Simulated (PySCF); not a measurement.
```tsv
atom	x (Å)	y (Å)	z (Å)
C	-0.1537	1.0804	-0.2393
C	-1.3593	0.3736	-0.1771
C	-1.4084	-1.0011	-0.0435
S	-0.0477	-1.9896	0.0618
C	1.2412	-0.9082	-0.0355
C	1.0979	0.4595	-0.1709
H	-0.1913	2.1678	-0.3458
H	-2.3058	0.9172	-0.2352
H	-2.3578	-1.5447	0.0042
H	2.2254	-1.3852	0.0175
H	2.0047	1.0676	-0.2250
```

Geometry: PBE0-D3(BJ)/def2-SVP.

Level of theory: CAM-B3LYP/def2-SVPD, SCF density, gas phase (PySCF).

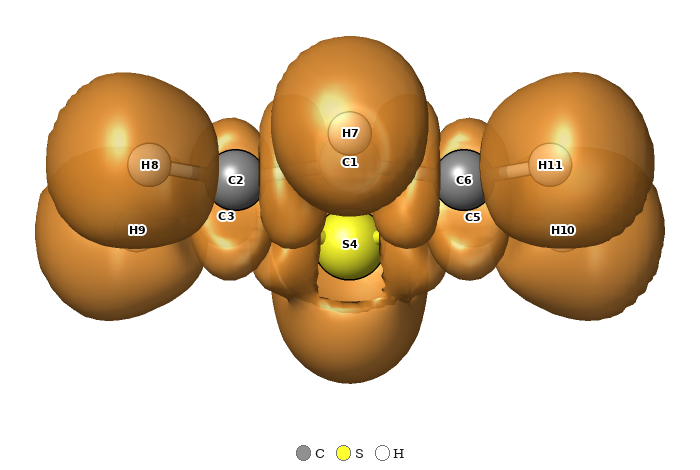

C5H5S (charge +1). Isosurface of the ELF at 0.75 (orange), seen from one side. Only the valence region is drawn (cores and ρ < 0.01 e/Å³ removed).

### Where are the electrons localised?

The ELF exceeds this value in four regions between bonded C–C atoms (shared pairs), five regions around hydrogen nuclei and one region on S in which the atom's valence shell and bonds are merged.

Values along some short contacts:
C–C (1.38 Å): the ELF peaks at about 0.95 between the atoms: localised, covalent bonding. C–S (1.69 Å): the ELF peaks at about 0.95 between the atoms; a covalent bond.

The TDDFT CAM-B3LYP/def2-SVPD run behind this (11 atoms in its input) took 16 s on one thread of AMD EPYC 9B14, with a peak memory of 0.77 GiB. The host was shared, so the time is rough.
